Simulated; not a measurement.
# Layer-resolved density of states of O/Cu(100)

The density of states of O/Cu(100), projected onto the atoms of each layer (PBE, 6 × 6 k-points in the plane). Symbols along the top name the layers, the dashed line is the Fermi level. The brightest or darkest 1 % of values share one colour.

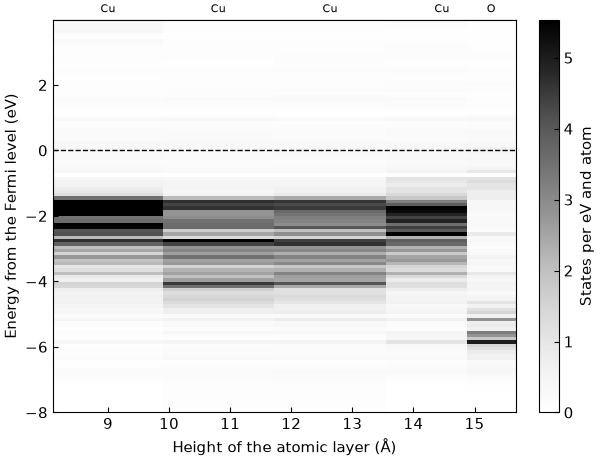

The filled O states in this window gather around −5.5 eV: 48 % of them lie within 0.75 eV of it. Within 1 eV of the Fermi level the O layer at 15.3 Å (one atom a cell, where full layers have four) has the most states, 0.46 per eV and atom, and the Cu layer at 12.6 Å the fewest, 0.24. There is one O atom to 26.1 Å² of surface. O sits on the upper face alone, in hollows; whether it would rather sit elsewhere isn't told here. The lower face is bare.

Values given without a source come from calculations.

The run (relaxation of atoms and DOS, PBE, Cu16O, 17 atoms, k-mesh 6×6×1, cutoff 420 eV) took 4.1 min on 4 threads of Arm Neoverse V1, shared host.
